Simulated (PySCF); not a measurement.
## Geometry relaxation, with input and output: SiNH7F2 (part 1 of 4)

- system: SiNH7F2
- method: RKS PBE0-D4/def2-TZVP, density fitting (PySCF 2.14.0)

The geometry is a transition state displaced along its imaginary mode. The reaction was set up to form Si1–F7, H6–F9 and N2–H8 and to break Si1–N2, H6–F7 and H8–F9 (atoms counted from 1 in the order of the input); sticks are drawn by distance alone. The run did not end well.

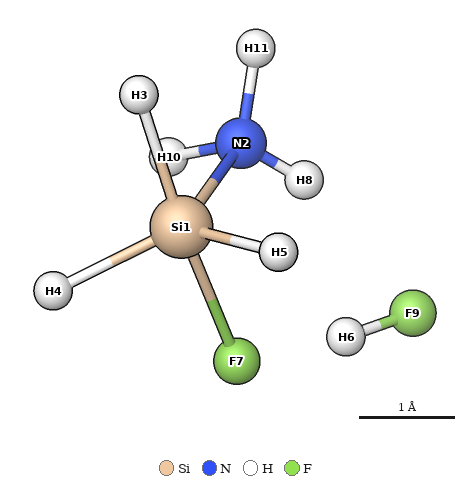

Fig. 1: The structure as given in the input (ball-and-stick view, seen at a tilt; atoms are numbered from 1 in the order of the input).

## What the run reported

- outcome: not converged
- total energy: −14910.3861 eV
- largest force (length of the vector) at the end: 0.044 eV/Å
- hardware: 4 threads of Intel Xeon @ 2.50GHz, 180 GiB of memory available, shared host
- wall time: 35 min (CPU time 1.9 h)
- peak memory: 1.6 GiB

## Diagnosis

The run did not converge. Its last values are not results.

## Input file
```python
import json, numpy as np
from pyscf import gto, scf, dft, mp, cc
EV, BOHR = 27.211386245988, 0.529177210903
mol = gto.M(atom="""
Si -0.444482 0.671568 -0.783390
N 0.179896 -1.018029 -0.056975
H -0.356331 0.009542 -2.168675
H -1.942784 0.875876 -0.687238
H 0.579562 1.688555 -0.954528
H 0.588468 0.562569 1.590126
F -0.485264 1.008313 1.000997
H 0.648604 -0.836862 0.567558
F 1.260713 0.149687 1.964833
H -0.685618 -1.515739 0.272296
H 0.657035 -1.595679 -0.745003
""", basis="def2-tzvp", charge=0, spin=0, max_memory=8670, verbose=0)
def mean_field(mol, dm=None):
    mf = dft.RKS(mol, xc="pbe0").density_fit()
    mf.conv_tol = 1e-9; mf.grids.level = 4
    mf.kernel(dm0=dm)
    if not mf.converged: mf = mf.newton().run(mf.mo_coeff, mf.mo_occ)
    assert mf.converged
    return mf
def d4(mol):
    from pyscf.dispersion.dftd4 import DFTD4Dispersion
    real = gto.M(atom=[(mol.atom_pure_symbol(i), mol.atom_coord(i)) for i in range(11)], unit='B', charge=mol.charge, spin=None, basis='def2-svp', verbose=0)
    r = DFTD4Dispersion(real, xc="pbe0", atm=True).get_dispersion(grad=True); return r["energy"], r["gradient"]
def energy_and_gradient(mol, dm=None):
    mf = mean_field(mol, dm); e, g = d4(mol)
    return mf, (mf.e_tot + e) * EV, (mf.nuc_grad_method().kernel()[:11] + g) * EV / BOHR
out = {}
# rational-function steps on a BFGS-updated Hessian; the first Hessian (eV/A^2) comes from GFN2-xTB
H = np.load("h0.npy"); x = mol.atom_coords(unit="A").ravel(); dm = old = None; trust = 0.2; steps = []
for it in range(90):
    mol.set_geom_(x.reshape(-1, 3), unit="A"); mf, e, g = energy_and_gradient(mol, dm); g = g.ravel(); dm = mf.make_rdm1()
    print(f"relax step {it + 1}: E = {e:.6f} eV, largest force component {abs(g).max():.4f} eV/A", flush=True); steps.append([e, x.reshape(-1, 3).tolist(), (-g).reshape(-1, 3).tolist()])
    if abs(g).max() < 0.008: out['converged'] = True; break
    if old is not None:
        s, z = x - old[0], g - old[1]
        if s @ z > 1e-8: H = H + np.outer(z, z) / (s @ z) - np.outer(H @ s, H @ s) / (s @ H @ s)
        trust = max(0.03, trust / 2) if e > old[2] + 1e-4 else min(0.35, trust * 1.3)
    w, V = np.linalg.eigh(H); w = np.maximum(abs(w), 0.08); f = V.T @ g; M = np.diag(np.append(w, 0.0)); M[-1, :-1] = M[:-1, -1] = f
    dx = V @ (-f / (w - np.linalg.eigvalsh(M)[0])); big = np.linalg.norm(dx.reshape(-1, 3), axis=1).max(); dx *= min(1, trust / big)
    old = (x, g, e); x = x + dx
out.update(energy=e, forces=steps[-1][2], positions=steps[-1][1], steps=steps)
out['s2'] = mf.spin_square()[0]; out['nelec'] = mol.nelec
print(f"Total energy {out['energy']:.6f} eV, <S^2> {out['s2']:.4f}")
json.dump(out, open("out.json", "w"), default=float)
```

Run as:
```bash
OMP_NUM_THREADS=4 python run.py
```

## Output
```
26 eV, largest force component 0.0430 eV/A
relax step 10: E = -14910.076176 eV, largest force component 0.0259 eV/A
relax step 11: E = -14910.076502 eV, largest force component 0.0430 eV/A
relax step 12: E = -14910.076778 eV, largest force component 0.0404 eV/A
relax step 13: E = -14910.077148 eV, largest force component 0.0327 eV/A
relax step 14: E = -14910.078185 eV, largest force component 0.0753 eV/A
relax step 15: E = -14910.080756 eV, largest force component 0.1783 eV/A
relax step 16: E = -14910.083375 eV, largest force component 0.3837 eV/A
relax step 17: E = -14910.088640 eV, largest force component 0.4753 eV/A
relax step 18: E = -14910.093177 eV, largest force component 0.7178 eV/A
relax step 19: E = -14909.929430 eV, largest force component 1.8968 eV/A
relax step 20: E = -14910.135670 eV, largest force component 0.8522 eV/A
relax step 21: E = -14910.155820 eV, largest force component 1.1277 eV/A
relax step 22: E = -14910.083599 eV, largest force component 1.6873 eV/A
relax step 23: E = -14910.230491 eV, largest force component 0.7249 eV/A
relax step 24: E = -14910.220511 eV, largest force component 1.2463 eV/A
relax step 25: E = -14910.270118 eV, largest force component 0.7025 eV/A
relax step 26: E = -14910.280095 eV, largest force component 0.4974 eV/A
relax step 27: E = -14910.298140 eV, largest force component 0.5626 eV/A
relax step 28: E = -14910.279405 eV, largest force component 0.7868 eV/A
relax step 29: E = -14910.313392 eV, largest force component 0.6158 eV/A
relax step 30: E = -14910.308187 eV, largest force component 0.5611 eV/A
relax step 31: E = -14910.328931 eV, largest force component 0.2657 eV/A
relax step 32: E = -14910.333834 eV, largest force component 0.2186 eV/A
relax step 33: E = -14910.338656 eV, largest force component 0.2003 eV/A
relax step 34: E = -14910.342035 eV, largest force component 0.1696 eV/A
relax step 35: E = -14910.344831 eV, largest force component 0.1521 eV/A
relax step 36: E = -14910.346595 eV, largest force component 0.2690 eV/A
relax step 37: E = -14910.348173 eV, largest force component 0.1480 eV/A
relax step 38: E = -14910.349246 eV, largest force component 0.1506 eV/A
relax step 39: E = -14910.351178 eV, largest force component 0.1643 eV/A
relax step 40: E = -14910.353224 eV, largest force component 0.1738 eV/A
relax step 41: E = -14910.356360 eV, largest force component 0.1666 eV/A
relax step 42: E = -14910.359594 eV, largest force component 0.1094 eV/A
relax step 43: E = -14910.360893 eV, largest force component 0.1960 eV/A
relax step 44: E = -14910.362157 eV, largest force component 0.1396 eV/A
relax step 45: E = -14910.364121 eV, largest force component 0.1161 eV/A
relax step 46: E = -14910.365351 eV, largest force component 0.1621 eV/A
relax step 47: E = -14910.366204 eV, largest force component 0.0761 eV/A
relax step 48: E = -14910.366806 eV, largest force component 0.0903 eV/A
relax step 49: E = -14910.367234 eV, largest force component 0.0961 eV/A
relax step 50: E = -14910.367812 eV, largest force component 0.1046 eV/A
relax step 51: E = -14910.369035 eV, largest force component 0.1364 eV/A
relax step 52: E = -14910.370399 eV, largest force component 0.1171 eV/A
relax step 53: E = -14910.371263 eV, largest force component 0.0904 eV/A
relax step 54: E = -14910.371993 eV, largest force component 0.0856 eV/A
relax step 55: E = -14910.372513 eV, largest force component 0.0722 eV/A
relax step 56: E = -14910.373031 eV, largest force component 0.0675 eV/A
relax step 57: E = -14910.373594 eV, largest force component 0.0567 eV/A
relax step 58: E = -14910.374140 eV, largest force component 0.0580 eV/A
relax step 59: E = -14910.374603 eV, largest force component 0.0725 eV/A
relax step 60: E = -14910.374965 eV, largest force component 0.0693 eV/A
relax step 61: E = -14910.375190 eV, largest force component 0.0733 eV/A
relax step 62: E = -14910.375423 eV, largest force component 0.0648 eV/A
relax step 63: E = -14910.375758 eV, largest force component 0.0574 eV/A
relax step 64: E = -14910.376074 eV, largest force component 0.0582 eV/A
relax step 65: E = -14910.376492 eV, largest force component 0.0616 eV/A
relax step 66: E = -14910.376949 eV, largest force component 0.0576 eV/A
relax step 67: E = -14910.377433 eV, largest force component 0.0719 eV/A
relax step 68: E = -14910.377835 eV, largest force component 0.0676 eV/A
relax step 69: E = -14910.378289 eV, largest force component 0.0726 eV/A
relax step 70: E = -14910.378752 eV, largest force component 0.0594 eV/A
relax step 71: E = -14910.379257 eV, largest force component 0.0692 eV/A
relax step 72: E = -14910.379738 eV, largest force component 0.0616 eV/A
relax step 73: E = -14910.380246 eV, largest force component 0.0618 eV/A
relax step 74: E = -14910.380722 eV, largest force component 0.0637 eV/A
relax step 75: E = -14910.381172 eV, largest force component 0.0576 eV/A
relax step 76: E = -14910.381594 eV, largest force component 0.0557 eV/A
relax step 77: E = -14910.381976 eV, largest force component 0.0453 eV/A
relax step 78: E = -14910.382331 eV, largest force component 0.0477 eV/A
relax step 79: E = -14910.382642 eV, largest force component 0.0411 eV/A
relax step 80: E = -14910.382927 eV, largest force component 0.0446 eV/A
relax step 81: E = -14910.383253 eV, largest force component 0.0486 eV/A
relax step 82: E = -14910.383617 eV, largest force component 0.0554 eV/A
relax step 83: E = -14910.384024 eV, largest force component 0.0479 eV/A
relax step 84: E = -14910.384339 eV, largest force component 0.0434 eV/A
relax step 85: E = -14910.384661 eV, largest force component 0.0355 eV/A
relax step 86: E = -14910.384965 eV, largest force component 0.0355 eV/A
relax step 87: E = -14910.385252 eV, largest force component 0.0308 eV/A
relax step 88: E = -14910.385546 eV, largest force component 0.0277 eV/A
relax step 89: E = -14910.385837 eV, largest force component 0.0351 eV/A
relax step 90: E = -14910.386132 eV, largest force component 0.0374 eV/A
```

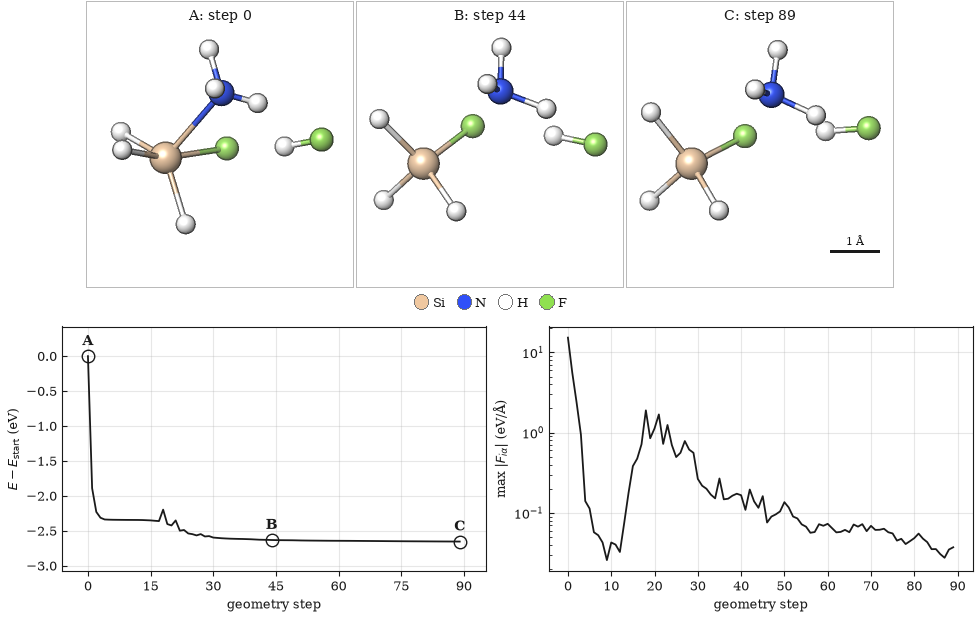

Fig. 2: Frames of the relaxation (ball-and-stick view, seen at a tilt) above the curves, on which the letters mark them (steps are counted from 0).

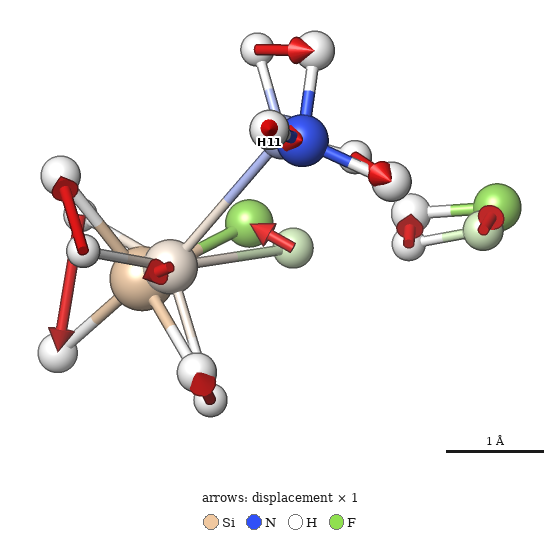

Fig. 3: Start (faint) and end (solid) with the displacements as red arrows, at true length (ball-and-stick view, seen at a tilt). The two geometries are laid on each other by the best rigid fit. The relaxation stopped without meeting its thresholds, so the last structure isn't shown to be converged. H4 moves most after the best rigid fit: 1.45 Å. Largest moves by element: H 1.45 Å, F 0.56 Å, N 0.45 Å, Si 0.43 Å. Distances before and after: Si1–N2 1.942 → 2.643 Å, N2–H8 0.802 → 1.015 Å, Si1–F7 1.816 → 1.632 Å, H6–F9 0.873 → 0.935 Å. Bonds break: Si1–N2 (1.94 → 2.64 Å). Among the angles that change: H3–Si1–F7 165.0° → 113.0°, H5–Si1–F7 90.1° → 112.9°, H4–Si1–H5 127.6° → 107.0°. The energy falls by 2.653 eV in 89 geometry steps. Largest force component: 15 eV/Å at the start, 0.037 eV/Å at the end. (Atoms are counted from 1 in the order of the input.)

```
Total energy -14910.386132 eV, <S^2> 0.0000
```

## Trajectory as extended XYZ (Å, eV, eV/Å), 72 of the 90 frames kept, from step=1 to step=90
```
11
Properties=species:S:1:pos:R:3:forces:R:3 step=1 energy=-14907.73321
Si   -0.4445    0.6716   -0.7834   -1.2024  -0.4515   0.1734
N     0.1799   -1.0180   -0.0570  -12.4635  -5.0987 -15.1658
H    -0.3563    0.0095   -2.1687   -0.0789   0.1823   0.1659
H    -1.9428    0.8759   -0.6872    0.4664   0.0030  -0.3776
H     0.5796    1.6886   -0.9545    0.3520   0.4167  -0.0637
H     0.5885    0.5626    1.5901   -3.9210   2.9422  -1.5225
F    -0.4853    1.0083    1.0010   -1.3769   0.7382  -1.2405
H     0.6486   -0.8369    0.5676   11.4834   3.8098  15.2548
F     1.2607    0.1497    1.9648    5.6567  -3.2360   3.0716
H    -0.6856   -1.5157    0.2723    1.2653   0.5798  -0.4126
H     0.6570   -1.5957   -0.7450   -0.1807   0.1132   0.1165
11
Properties=species:S:1:pos:R:3:forces:R:3 step=2 energy=-14909.62325
Si   -0.4955    0.6690   -0.7937    0.1530  -0.0008  -0.1696
N     0.1405   -1.0449   -0.0846   -3.4216  -1.1630  -5.5922
H    -0.3866    0.0321   -2.1676   -0.0756  -0.0230  -0.0751
H    -1.9539    0.9102   -0.7582   -0.1797   0.0462  -0.2685
H     0.5694    1.6937   -0.9635   -0.0488   0.0301  -0.1064
H     0.6197    0.6167    1.7061   -0.6734   0.6467  -0.1288
F    -0.5221    1.0115    0.9226   -0.2788   0.2601   0.2923
H     0.6944   -0.8593    0.6109    4.1665   1.1683   5.4324
F     1.3513    0.1252    2.0355    1.0291  -0.5953   0.5361
H    -0.6613   -1.5432    0.2529   -0.3779  -0.4046   0.1772
H     0.6441   -1.6114   -0.7607   -0.2922   0.0335  -0.0985
11
Properties=species:S:1:pos:R:3:forces:R:3 step=4 energy=-14910.04533
Si   -0.4838    0.6991   -0.7783   -0.2027  -0.0115  -0.1815
N     0.0936   -1.0711   -0.1075    0.4975   0.2615  -0.9450
H    -0.4305    0.0498   -2.1655    0.0284  -0.0120   0.0972
H    -1.9430    1.0266   -0.8169    0.1460  -0.0107   0.0522
H     0.5904    1.7027   -0.9979    0.0028  -0.0228  -0.0064
H     0.6502    0.6015    1.8100    0.5277  -0.2801   0.1041
F    -0.4791    1.0643    0.9497   -0.0313  -0.0889   0.0434
H     0.7453   -0.9305    0.6607    0.1106  -0.1605   0.4508
F     1.4057    0.0511    2.0925   -0.5342   0.3161  -0.1449
H    -0.7030   -1.6022    0.1977   -0.3184  -0.2192   0.3134
H     0.5562   -1.5992   -0.8512   -0.2262   0.2262   0.2159
11
Properties=species:S:1:pos:R:3:forces:R:3 step=5 energy=-14910.07015
Si   -0.5112    0.6787   -0.7855    0.1226  -0.0273  -0.1059
N     0.1367   -1.0568   -0.1173   -0.0494  -0.0824  -0.0263
H    -0.4284    0.0231   -2.1625   -0.0300  -0.0146   0.0057
H    -1.9578    1.0122   -0.8433   -0.0392   0.0294   0.0010
H     0.5789    1.6702   -0.9810   -0.0371   0.0217  -0.0133
H     0.6386    0.6391    1.7908    0.1202  -0.0830   0.0775
F    -0.5512    1.0099    0.9416   -0.0361   0.0481   0.0820
H     0.7739   -0.9169    0.6741    0.0182  -0.0933   0.0343
F     1.3805    0.1129    2.1090   -0.1407   0.0898  -0.0658
H    -0.6520   -1.6096    0.2144    0.0838   0.0627   0.0129
H     0.5955   -1.5835   -0.8530   -0.0116   0.0479  -0.0033
11
Properties=species:S:1:pos:R:3:forces:R:3 step=6 energy=-14910.07283
Si   -0.5035    0.6645   -0.8076   -0.0680   0.0634   0.0708
N     0.1517   -1.0614   -0.1048   -0.0487   0.0659   0.1136
H    -0.4239   -0.0267   -2.1641   -0.0145  -0.0072  -0.0166
H    -1.9490    1.0229   -0.8735    0.0341  -0.0352  -0.0186
H     0.5642    1.6731   -1.0196    0.0285  -0.0072  -0.0205
H     0.6148    0.6480    1.7992   -0.0128   0.0420   0.0001
F    -0.5576    1.0244    0.9220    0.0060  -0.0243  -0.0335
H     0.7823   -0.9140    0.6919    0.0300  -0.0649  -0.0291
F     1.3552    0.1344    2.1281   -0.0073  -0.0240   0.0046
H    -0.6355   -1.6084    0.2361    0.0209   0.0176  -0.0209
H     0.6117   -1.5925   -0.8333    0.0320  -0.0269  -0.0503
11
Properties=species:S:1:pos:R:3:forces:R:3 step=7 energy=-14910.07434
Si   -0.5139    0.6599   -0.8074   -0.0208   0.0074   0.0341
N     0.1702   -1.0587   -0.1060    0.0267   0.0298   0.0470
H    -0.4521   -0.0390   -2.1630    0.0074  -0.0119   0.0094
H    -1.9588    1.0167   -0.8738    0.0122  -0.0005  -0.0068
H     0.5650    1.6556   -1.0311   -0.0072  -0.0039  -0.0089
H     0.6012    0.6576    1.8098   -0.0100   0.0189  -0.0254
F    -0.5703    1.0193    0.9179    0.0029  -0.0023  -0.0176
H     0.8027   -0.9096    0.6900   -0.0083  -0.0388  -0.0576
F     1.3439    0.1469    2.1358    0.0057  -0.0173   0.0266
H    -0.6088   -1.6172    0.2344    0.0166   0.0002  -0.0255
H     0.6362   -1.5806   -0.8406   -0.0247   0.0177   0.0242
11
Properties=species:S:1:pos:R:3:forces:R:3 step=9 energy=-14910.07563
Si   -0.5261    0.6472   -0.8128    0.0384  -0.0102  -0.0203
N     0.1973   -1.0553   -0.0995    0.0353  -0.0002   0.0033
H    -0.4748   -0.0853   -2.1524   -0.0051   0.0027   0.0121
H    -1.9656    1.0175   -0.8919   -0.0191   0.0104   0.0043
H     0.5544    1.6346   -1.0655   -0.0156  -0.0047   0.0022
H     0.5782    0.6705    1.8208   -0.0298   0.0239  -0.0410
F    -0.5838    1.0215    0.9019   -0.0051   0.0036   0.0007
H     0.8292   -0.9023    0.6950   -0.0298  -0.0181  -0.0282
F     1.3171    0.1671    2.1611    0.0355  -0.0265   0.0430
H    -0.5700   -1.6337    0.2325    0.0033  -0.0018   0.0075
H     0.6705   -1.5637   -0.8388   -0.0080   0.0204   0.0162
11
Properties=species:S:1:pos:R:3:forces:R:3 step=10 energy=-14910.07618
Si   -0.5316    0.6424   -0.8151   -0.0107   0.0141  -0.0138
N     0.2112   -1.0537   -0.0982    0.0076  -0.0076  -0.0185
H    -0.4972   -0.1090   -2.1436   -0.0072   0.0004   0.0004
H    -1.9675    1.0370   -0.8986    0.0212  -0.0012   0.0088
H     0.5543    1.6190   -1.0832   -0.0087  -0.0049   0.0014
H     0.5685    0.6718    1.8261   -0.0180   0.0033  -0.0241
F    -0.5876    1.0207    0.8951   -0.0030   0.0073   0.0047
H     0.8429   -0.9025    0.6951   -0.0109   0.0029   0.0034
F     1.3008    0.1684    2.1803    0.0219  -0.0085   0.0259
H    -0.5494   -1.6425    0.2307   -0.0016  -0.0038   0.0044
H     0.6859   -1.5512   -0.8433    0.0096  -0.0024   0.0075
```
